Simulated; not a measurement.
**Ti2CF2 MXene monolayer in a perpendicular field**

Wanted: the out-of-plane response of the Ti2CF2 MXene monolayer. A positive field points along +c.

Calculated with an electronic-structure code; plane-wave DFT, PBE-D3(BJ), built-in PAW (set soft_1); PAW set soft_1.

## (1) Set-up

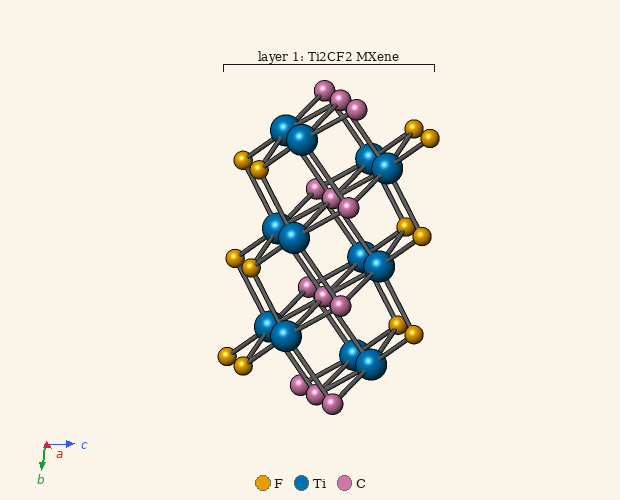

Start, viewed from the side, with the c axis across the page; fluorine orange, titanium blue, carbon pink. 2×3×1 cells are drawn. Some periodic images of atoms are drawn too.

The cell holds 5 atoms: 2 F, 2 Ti and 1 C. Its edges and angles: a = 3.100 Å, b = 3.100 Å, c = 39.576 Å, α = 90.0°, β = 90.0°, γ = 120.0°. Vacuum lies along c.

## (2) Relaxing the slab

The starting cell is a guess, so the in-plane lattice and the atoms are relaxed first, with the slab cut off from its images along the normal.

Contents of input.yaml:

```yaml
crystal:
  lattice:
    - [3.10024, 0.0, 0.0]
    - [-1.55012, 2.6848865978, 0.0]
    - [0.0, 0.0, 39.5755009083]
  atoms:
    - { symbol: F, position: [0.3333333333, 0.6666666667, 0.4459829843] }
    - { symbol: Ti, position: [0.6666666667, 0.3333333333, 0.4690901674], spin: 1.0 }
    - { symbol: C, position: [0.0, 0.0, 0.5] }
    - { symbol: Ti, position: [0.3333333333, 0.6666666667, 0.5309098326], spin: 1.0 }
    - { symbol: F, position: [0.6666666667, 0.3333333333, 0.5540170157] }
  periodic: [true, true, false]
magnetization:
  spin_polarized: true
kpoints:
  mp_grid: { grid: [12, 12, 1] }
hamiltonian:
  xc: pbe
  dispersion: d3bj
  pseudopotentials: { kind: paw, paw: { folder: soft_1 } }
scf:
  occupations: { method: fermi_dirac, width: 0.05 }
  convergence: { dr2_threshold: 1.0e-09 }
relax:
  f_tol: 0.004
  max_steps: 90
  cell: {}
output:
  write_potential: true
  write_density: true
  volumetric_format: npy
```

Started as:

```console
$ dft run input.yaml --threads 2 --pin off --max-ram 3072MiB --backend cpu --events-out ev --progress --plain --runs-dir out
```

Numbers of over 12 decimals in the logs are rounded to 6 here.

What it wrote:

```text
Warning: relax.cell: scf.convergence.dr2_threshold = 1e-9 eV is looser than the 2.45350694905e-10 eV advised for a relaxation that steers and ends on the stress (1e-10 eV for each atom of the cell: 5, times the square of relax.cell.stress_2d_tol = 0.05 N/m over 14.3 Å (the atoms' height at the walk's start and 5 Å past either face), 3.503e-2 GPa, over a crystal's default 0.05). What an SCF threshold leaves in a stress goes as its square root, and in the free energy as the threshold itself, and one threshold admits the most on a small cell: [figures from the program's tests cut] Set scf.convergence.dr2_threshold to 2.45350694905e-10 eV or tighter. [rest of the remark cut]
Engine: dft, x86_64-unknown-linux-gnu
Pseudopotentials: kind: paw
Pseudopotential: F, paw, valence charge 7, recommended cutoff 420 eV (normal), soft_1/F.paw
Pseudopotential: Ti, paw, valence charge 12, recommended cutoff 420 eV (normal), soft_1/Ti.paw
Pseudopotential: C, paw, valence charge 4, recommended cutoff 420 eV (normal), soft_1/C.paw
Functional definition: PBE
  parameter kappa = 0.804
  parameter beta = 0.066725
  exchange = pbe_x(kappa = kappa, mu = beta*pi^2/3)
  correlation = pbe_c(beta = beta)
Crystal: 5 atoms, lattice volume = 329.418 Å³
Basis set: ecut = 420 eV, 6421 PW (Γ), exchange–correlation on 48×48×540 points (8 copies of the dense FFT grid, shifted against one another)
Bands: 27, of which v1, the nominal top of the filled ones, is band 21 counted from 1 (20 counted from 0)
Symmetry: 12 space group operations
Space group: P-3m1 (ITA 164), of the structure as read, at distance tolerance 6.9e-5 Å
Magnetic group: BNS 164.85 (UNI 1315), of the structure as read, at distance tolerance 6.9e-5 Å
k-points: 19 of 144
Non-local potential: F, projectors of the file, l = 0: 2, l = 1: 2, l = 2: 1
Non-local potential: Ti, projectors of the file, l = 0: 3, l = 1: 2, l = 2: 3, l = 3: 1
Non-local potential: C, projectors of the file, l = 0: 2, l = 1: 2, l = 2: 1
PAW form: soft (Blöchl's): semilocal exchange-correlation on the pseudo side does not see the compensation charge
PAW one-centre angular grid: F, 110 points (default); XC on 64 Gauss nodes
PAW one-centre angular grid: Ti, 590 points (default); XC on 64 Gauss nodes
PAW one-centre angular grid: C, 110 points (default); XC on 64 Gauss nodes
Initial density: superposition of atomic densities (neutral atoms: chi_scale 0, normalization atom)
Starting moments: Σ|m| = 2 μB on 2 of 5 sites
Initial wavefunctions: pseudopotential atomic-orbital guess
Functional: x = pbe(κ = 0.804, μ = 0.219515), c = pbe(β = 0.066725)
SCF iter   1: F=—  HF=-6878.902973 eV  |F-HF|=—  |Δ(HF+E_count)|=         —  Δρ=3.80e-2 (↑3.80e-2 ↓2.98e-2)  dr2=2.47e1  dr2_m=3.40e-1  M=0.886 μB ∫|m|=0.966 μB  β_m=0.30  ethr=3.10e-3  ⟨swp⟩=14.0  Hψ=7337  notcnv=0
Mixer restart at iter 1: flushing history
preconditioner: auto → Resta (q_TF=auto, 1.936 Å⁻¹)  ε∞=1.9  [insulator: Δε(μ)=0.148 eV  Ē_g=9.889 eV  σ=0.050 eV  W_gap=0.61  n_scr=24 (ndim 8)  ℏωp=9.6 eV  f_vac=0.803  D(μ)=1.27/eV (n_scr^D=10)  ε∞_Penn≈1.9  vacuum switching on, ρ_ref=7.1e-3 e/Å³]
spin=Collinear: Resta preconditioning applied to the charge; magnetization (m = ρ↑ − ρ↓) channel mixes plain (no charge-response kernel on spin).
SCF iter   2: F=—  HF=-6871.507998 eV  |F-HF|=—  |Δ(HF+E_count)|=    7.39e0  Δρ=1.17e-2 (↑1.09e-2 ↓1.17e-2)  dr2=1.47e0  dr2_m=1.68e-1  M=0.760 μB ∫|m|=0.896 μB  β_m=0.33  ethr=3.10e-3  ⟨swp⟩=5.4  Hψ=3361  notcnv=0  defer=17
preconditioner: auto → LDOS  [metal: Δε(μ)=0.015 eV  Ē_g=8.932 eV  σ=0.050 eV  W_gap=0.08  n_scr=24 (ndim 8)  ℏωp=9.6 eV  f_vac=0.807  D(μ)=2.09/eV (n_scr^D=12)]
spin=Collinear: LDOS preconditioning applied to the charge; magnetization (m = ρ↑ − ρ↓) channel mixes plain (no charge-response kernel on spin).
SCF iter   3: F=—  HF=-6871.701961 eV  |F-HF|=—  |Δ(HF+E_count)|=   1.94e-1  Δρ=7.70e-3 (↑7.61e-3 ↓7.70e-3)  dr2=3.33e-1  dr2_m=1.09e-1  M=0.613 μB ∫|m|=0.749 μB  β_m=0.49  ethr=3.10e-3  ⟨swp⟩=3.2  Hψ=2070  notcnv=0  defer=15
SCF iter   4: F=—  HF=-6872.172214 eV  |F-HF|=—  |Δ(HF+E_count)|=   4.70e-1  Δρ=4.36e-3 (↑4.36e-3 ↓2.61e-3)  dr2=2.60e-2  dr2_m=3.15e-2  M=0.365 μB ∫|m|=0.474 μB  β_m=0.68  ethr=7.93e-4  ⟨swp⟩=5.3  Hψ=2819  notcnv=0  defer=14
SCF iter   5: F=—  HF=-6872.253945 eV  |F-HF|=—  |Δ(HF+E_count)|=         —  Δρ=2.68e-3 (↑2.28e-3 ↓2.68e-3)  dr2=3.92e-3  dr2_m=1.78e-2  M=0.098 μB ∫|m|=0.164 μB  β_m=0.68  ethr=6.19e-5  ⟨swp⟩=4.1  Hψ=2774  notcnv=0  defer=5
SCF iter   6: F=—  HF=-6872.253081 eV  |F-HF|=—  |Δ(HF+E_count)|=   8.64e-4  Δρ=1.10e-3 (↑7.00e-4 ↓1.10e-3)  dr2=2.69e-3  dr2_m=1.83e-3  M=0.050 μB ∫|m|=0.086 μB  β_m=0.79  ethr=9.33e-6  ⟨swp⟩=3.6  Hψ=2440  notcnv=0  defer=4
SCF iter   7: F=—  HF=-6872.253753 eV  |F-HF|=—  |Δ(HF+E_count)|=   6.71e-4  Δρ=3.97e-4 (↑2.21e-4 ↓3.97e-4)  dr2=3.18e-4  dr2_m=2.37e-4  M=0.021 μB ∫|m|=0.036 μB  β_m=0.86  ethr=6.40e-6  ⟨swp⟩=3.1  Hψ=2201  notcnv=0  defer=4
SCF iter   8: F=—  HF=-6872.254021 eV  |F-HF|=—  |Δ(HF+E_count)|=   2.69e-4  Δρ=9.97e-5 (↑9.97e-5 ↓8.03e-5)  dr2=8.88e-6  dr2_m=2.22e-5  M=0.007 μB ∫|m|=0.012 μB  β_m=0.93  ethr=7.57e-7  ⟨swp⟩=3.1  Hψ=2207  notcnv=0  defer=4
SCF iter   9: F=—  HF=-6872.254054 eV  |F-HF|=—  |Δ(HF+E_count)|=   3.23e-5  Δρ=2.30e-5 (↑2.02e-5 ↓2.30e-5)  dr2=1.62e-6  dr2_m=8.84e-7  M=0.001 μB ∫|m|=0.002 μB  β_m=0.93  ethr=2.11e-8  ⟨swp⟩=3.4  Hψ=2296  notcnv=0  defer=4
SCF iter  10: F=—  HF=-6872.254054 eV  |F-HF|=—  |Δ(HF+E_count)|=   6.37e-7  Δρ=8.11e-6 (↑8.11e-6 ↓6.77e-6)  dr2=4.20e-7  dr2_m=5.21e-8  M=0.000 μB ∫|m|=0.000 μB  β_m=0.82  ethr=3.85e-9  ⟨swp⟩=2.9  Hψ=2160  notcnv=0  defer=4
SCF iter  11: F=—  HF=-6872.254054 eV  |F-HF|=—  |Δ(HF+E_count)|=   5.93e-8  Δρ=1.71e-6 (↑1.68e-6 ↓1.71e-6)  dr2=7.82e-9  dr2_m=5.91e-9  M=0.000 μB ∫|m|=0.000 μB  β_m=0.89  ethr=1.00e-9  ⟨swp⟩=2.9  Hψ=2178  notcnv=0  defer=4
SCF iter  12: F=—  HF=-6872.254055 eV  |F-HF|=—  |Δ(HF+E_count)|=   2.50e-7  Δρ=6.22e-7 (↑3.40e-7 ↓6.22e-7)  dr2=1.80e-9  dr2_m=4.32e-10  M=0.000 μB ∫|m|=0.000 μB  β_m=0.91  ethr=1.86e-11  ⟨swp⟩=3.8  Hψ=2497  notcnv=0  defer=4
SCF iter  13: F=—  HF=-6872.254055 eV  |F-HF|=—  |Δ(HF+E_count)|=   2.45e-9  Δρ=2.40e-7 (↑2.40e-7 ↓1.45e-7)  dr2=3.32e-10  dr2_m=3.29e-11  M=-0.000 μB ∫|m|=0.000 μB  β_m=0.84  ethr=4.28e-12  ⟨swp⟩=3.0  Hψ=2101  notcnv=0  defer=4
SCF iter  14: F=-6872.254055 eV  HF=-6872.254055 eV  |F-HF|=1.18e-10  |Δ(HF+E_count)|=   1.13e-9  Δρ=3.92e-8 (↑3.92e-8 ↓3.85e-8)  dr2=7.43e-12  dr2_m=3.03e-12  M=0.000 μB ∫|m|=0.000 μB  ethr=1.00e-12  ⟨swp⟩=7.3  Hψ=6606  notcnv=0
[...]
relax step   5: F+E_penalty+E_count = -6873.57854936 eV  Δ(F+E_penalty+E_count) = -2.832e-6 eV  max|allowed force component| = 4.352e-3 eV/Å  Δτ_max = 0.0028 Å  P = -0.026 N/m  Ω = 314.834 Å³  energy of the carried Pulay correction = +5.141e-3 eV  fix = [c, alpha, beta]  reactions: c -0.000 N/m  (8 SCF iters, accepted)
[...]
relax step   6: F+E_penalty+E_count = -6873.57855725 eV  Δ(F+E_penalty+E_count) = -7.887e-6 eV  max|allowed force component| = 4.265e-5 eV/Å  Δτ_max = 0.0007 Å  P = +0.000 N/m  Ω = 314.824 Å³  energy of the carried Pulay correction = +5.145e-3 eV  fix = [c, alpha, beta]  reactions: c +0.000 N/m  (6 SCF iters, accepted)
[...]
relax step   7: F+E_penalty+E_count = -6873.57438606 eV  Δ(F+E_penalty+E_count) = +4.171e-3 eV  max|allowed force component| = 8.497e-5 eV/Å  Δτ_max = 0.0000 Å  P = -0.095 N/m  Ω = 314.824 Å³  fix = [c, alpha, beta]  reactions: c -0.000 N/m  stress off target by 9.47e-2 N/m on what of the cell is left free  SCF on the basis re-selected at this cell (its energy is not comparable with the rows above)  (7 SCF iters)
[...]
relax step   8: F+E_penalty+E_count = -6873.57449044 eV  Δ(F+E_penalty+E_count) = -1.044e-4 eV  max|allowed force component| = 1.117e-4 eV/Å  Δτ_max = 0.0006 Å  P = -0.006 N/m  Ω = 314.601 Å³  energy of the carried Pulay correction = +8.664e-5 eV  fix = [c, alpha, beta]  reactions: c -0.000 N/m  (7 SCF iters, accepted)
iter 1 solved again at ethr=1.27e-8 eV; its pass at ethr=3.10e-3 eV (dr2=5.33e-6 eV) is discarded
SCF iter   1: F=—  HF=-6873.574363 eV  |F-HF|=—  |Δ(HF+E_count)|=         —  Δρ=1.15e-6 (↑1.15e-6 ↓1.13e-6)  dr2=2.78e-9  dr2_m=4.72e-11  M=0.000 μB ∫|m|=0.000 μB  β_m=0.65  ethr=1.27e-8  ⟨swp⟩=7.7  Hψ=12820  notcnv=0
preconditioner: auto → LDOS  [metal: Δε(μ)=0.067 eV  Ē_g=7.599 eV  σ=0.050 eV  W_gap=0.32  n_scr=20 (ndim 8)  ℏωp=9.8 eV  f_vac=0.812  D(μ)=2.23/eV (n_scr^D=14)]
spin=Collinear: LDOS preconditioning applied to the charge; magnetization (m = ρ↑ − ρ↓) channel mixes plain (no charge-response kernel on spin).
SCF iter   2: F=—  HF=-6873.574401 eV  |F-HF|=—  |Δ(HF+E_count)|=   3.82e-5  Δρ=5.36e-7 (↑5.36e-7 ↓4.54e-7)  dr2=2.07e-9  dr2_m=2.08e-11  M=0.000 μB ∫|m|=0.000 μB  β_m=0.46  ethr=6.61e-12  ⟨swp⟩=4.7  Hψ=3367  notcnv=0
SCF iter   3: F=—  HF=-6873.574401 eV  |F-HF|=—  |Δ(HF+E_count)|=   1.54e-9  Δρ=2.86e-7 (↑2.86e-7 ↓2.49e-7)  dr2=3.15e-10  dr2_m=1.53e-11  M=0.000 μB ∫|m|=0.000 μB  β_m=0.60  ethr=4.92e-12  ⟨swp⟩=2.3  Hψ=1562  notcnv=0
SCF iter   4: F=-6873.574401 eV  HF=-6873.574401 eV  |F-HF|=8.46e-10  |Δ(HF+E_count)|=   2.56e-9  Δρ=7.93e-8 (↑7.93e-8 ↓4.99e-8)  dr2=3.15e-11  dr2_m=2.03e-12  M=0.000 μB ∫|m|=0.000 μB  ethr=1.00e-12  ⟨swp⟩=10.2  Hψ=7685  notcnv=0
the starting moments were not kept: the SCF closed with an absolute magnetisation of 5.4e-6 μB, where they sum to 2 μB in size (2 sites). That is at most 0.1 of that sum. Measured as dr2_m measures the in/out step, that magnetisation stands 5.8e-12 eV from none, at or under the dr2_threshold of 1.0e-9 eV: it is no larger than a step whose dr2_m would equal this threshold.
SCF 9 converged in 4 iterations: F = -6873.574401 eV  dr2 = 3.15e-11
relax step   9: F+E_penalty+E_count = -6873.57440109 eV  Δ(F+E_penalty+E_count) = +8.936e-5 eV  max|allowed force component| = 1.108e-4 eV/Å  Δτ_max = 0.0000 Å  P = -0.007 N/m  Ω = 314.601 Å³  fix = [c, alpha, beta]  reactions: c -0.000 N/m  stress off target by 7.38e-3 N/m on what of the cell is left free  SCF on the basis re-selected at this cell (its energy is not comparable with the rows above)  (4 SCF iters)
basis re-selected at this cell: Δ(F+E_penalty+E_count) = +8.936e-5 eV, ΔP = -0.002 N/m vs the last step (what re-selecting the basis moved, of the pressure what is left beyond the Pulay correction that the steps carried, after the strain that the cell walked since its last selection, with what the two solves' SCF thresholds leave and, on support functions, any second-order correction that the steps lacked; it is no m [...]
WARN: The output density's exchange-correlation potential varies sharply where the density is thin. Do not read a vacuum level from v_tot or v_xc, or from such a field of the output density. On a cell that repeats whose density bears no net charge and no dipole along the vacuum's axis use v_es (v_loc + v_h of the components); under efield.dipole_correction with no amplitude use v_es + v_field, which holds any externa [...]
SCF converged after 4 iterations
Magnetization: 0.0000 μB (21.0000 up, 21.0000 down)
Absolute magnetization: 0.0000 μB (∫|ρ↑−ρ↓|, with the PAW one-centre terms)
Spin contamination: 0.0000 ħ² per cell (⟨S²⟩ above its minimum at these occupations)
Per-site moments (μB) at R_I (Å): [(4.189487066601171e-8, 0.888224), (1.5282765464587076e-6, 0.861082), (-5.970512731762736e-7, 0.861082), (1.5282765464573238e-6, 0.861082), (4.189487066935289e-8, 0.888224)]
Free energy (F): -6873.574401 eV
Harris-Foulkes:  -6873.574401 eV  (|F-HF|=8.46e-10)
Internal energy: -6873.556824 eV  (E = F + TS)
E sigma→0 (E₀):  -6873.565612 eV
Entropy (-TS):   -0.017577 eV (-3.515 meV/atom)
Fermi energy:    -4.772066 eV
--- Per-component energies (eV) ---
  E_band       = -1066.126511
  E_kinetic    = 1045.996928
  E_local      = -162559.975692  (includes V_loc(G=0)·N_el)
  E_nonlocal   = 318.206355
  E_hartree    = 80589.018083
  E_xc         = -436.012270
  E_vxc        = -550.076327  (∫ρ·V_xc dr)
  E_paw        = -2592.747982  (= ΣΔE_a)
  E_vpaw       = -498.315566  (= ΣTr[D̂ρ^β])
  E_aug_tail   = 0.001245  (compensation charges beyond the density's cutoff)
  E_ewald      = 76763.057594
  E_disp       = -1.101084  (pairwise vdW)
  E_smearing   = -0.017577  (= −TS)
  E_closure    = -0.000000  (closes the sum)
  Σ components = -6873.574401   (vs F -6873.574401, Δ=0.00e0)
--- Forces (eV/Å), atoms counted from 1 ---
  atom   1  F      0.00000000     0.00000000    -0.00011081
  atom   2  Ti     0.00000000     0.00000000     0.00005122
  atom   3  C      0.00000000     0.00000000     0.00000000
  atom   4  Ti     0.00000000     0.00000000    -0.00005122
  atom   5  F      0.00000000     0.00000000     0.00011081
  max |Σ_I F_I| component: 5.55e-17 eV/Å
--- 2D stress c σ (N/m, compression-positive) ---
       -0.007384      -0.000000       0.000000
        0.000000      -0.007384      -0.000000
        0.000000      -0.000000      -0.000000
  P = ½ c Tr σ = -0.0074 N/m
--- Band table (eV; the first three rows and the last of 38) ---
  k-point 0 ↑: bands = [... 17 lower, -8.6722, -7.4476, -7.4476, -4.8218, -4.8218, -4.5944, -3.1953, -3.1953, ... 2 higher]
  k-point 1 ↑: bands = [... 17 lower, -8.6240, -7.7016, -7.5009, -4.9571, -4.6976, -4.5092, -3.2628, -3.1827, ... 2 higher]
  k-point 2 ↑: bands = [... 17 lower, -8.5437, -8.2548, -7.6129, -5.3419, -4.3650, -4.2412, -3.2994, -3.1761, ... 2 higher]
  k-point 18 ↓: bands = [... 17 lower, -9.2480, -9.2480, -8.2898, -4.3668, -3.7609, -3.7609, -2.7804, -2.7804, ... 2 higher]
  the weakly bound empty levels are not read free of the cell's end (no_gap_told)
--- Relaxed structure (7 steps of the walk, 7 accepted, 2 SCFs on fresh bases) ---
  F+E_penalty+E_count = -6873.57440109 eV   max|allowed force component| = 1.108e-4 eV/Å   (the final SCF, on the basis selected at the relaxed cell)
  cell:  # Å, volume = 314.6011 Å³
    - [3.029714, 0, 0]
    - [-1.514857, 2.623809, 0]
    - [0, 0, 39.5755009083]
  atoms:
    - { symbol: F, position: [0.333333, 0.666667, 0.439484] }
    - { symbol: Ti, position: [0.666667, 0.333333, 0.471214] }
    - { symbol: C, position: [0, 0, 0.500000] }
    - { symbol: Ti, position: [0.333333, 0.666667, 0.528786] }
    - { symbol: F, position: [0.666667, 0.333333, 0.560516] }
```

Wall time 58 s (2 threads of AMD EPYC 9R14 (Zen 4), shared host); peak memory 0.82 GiB; 1.9 min of CPU time.

Step by step:

```
step  energy less that of the first step (eV)  largest force component (eV/Å)  volume (Å³)
   1                                   0.0000                          4.8333       329.42
   2                                  -1.2287                          1.2759       315.26
   3                                  -1.3171                          0.1629       309.78
   4                                  -1.3245                          0.0175       314.68
   5                                  -1.3245                          0.0044       314.83
   6                                  -1.3245                          0.0000       314.82
  7*                                  -1.3203                          0.0001       314.82
   8                                  -1.3204                          0.0001       314.60
  9*                                  -1.3203                          0.0001       314.60
```

Relaxation steps marked * repeat the geometry before them on a plane-wave basis chosen anew for their cell, so energy and pressure can jump there.

The run keeps the 12 symmetry operations that it works with, so distortions that break them were not tested.

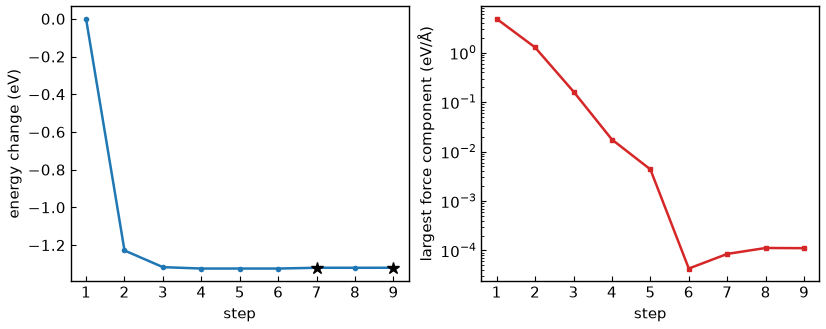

Energy and largest force along the relaxation. Stars mark steps on a basis chosen anew.

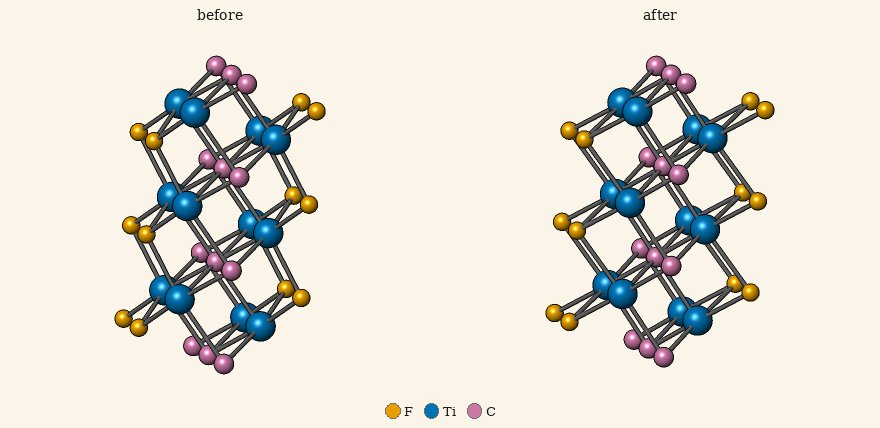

Before and after, at one scale.

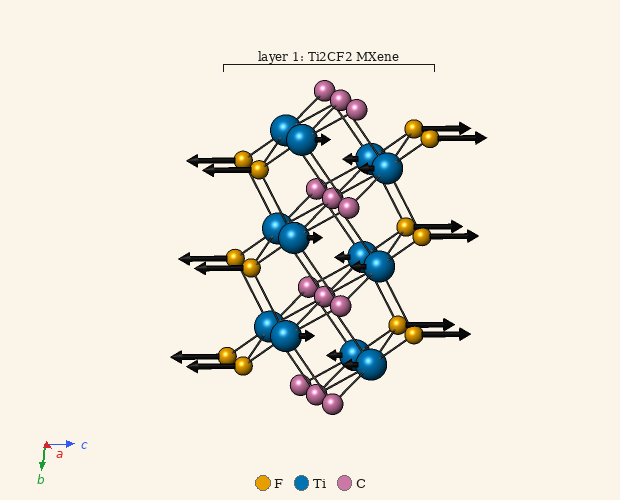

Displacements in the relaxation, exaggerated, measured against the changing cell; the longest in the cell stands for 0.26 Å. 2×3×1 cells are drawn. Some periodic images of atoms are drawn too.

```csv
cell as run,before,after,change
a (Å),3.100,3.030,-2.3 %
b (Å),3.100,3.030,-2.3 %
```

The atoms that moved most (Å, along periodic axes as changes of fractional coordinates times the final cell, across vacuum about the mean position):

```csv
atom,dx,dy,dz,length
F1,0.000,0.000,-0.257,0.257
F5,0.000,0.000,0.257,0.257
Ti4,0.000,0.000,-0.084,0.084
Ti2,0.000,0.000,0.084,0.084
```

The relaxed structure:

```xyz
5
Lattice="3.0297 0.0000 0.0000 -1.5149 2.6238 0.0000 0.0000 0.0000 39.5755" Properties=species:S:1:pos:R:3
F     0.0000    1.7492   17.3928
Ti    1.5149    0.8746   18.6485
C     0.0000    0.0000   19.7878
Ti    0.0000    1.7492   20.9270
F     1.5149    0.8746   22.1827
```

This step gave:

* energy at zero smearing: -6873.5656 eV

The lattice constant a goes from 3.100 to 3.030 Å.

[end of part 1 of 2]

[Logs are printed without paths, hosts, clocks, repeated set-up lines and the standing remarks that a program may print on its own settings, such as how far it seeks lower states.]

[Hosts, paths, dates, database ids (printed as entryN), source tags and the programs' standing remarks are cut or masked in the printed files.]

[Maps of the electrostatic potential energy from the program leave out the sawtooth potential of an applied field or a dipole correction, so their vacuum need not be flat; planar profiles and work functions include it.]
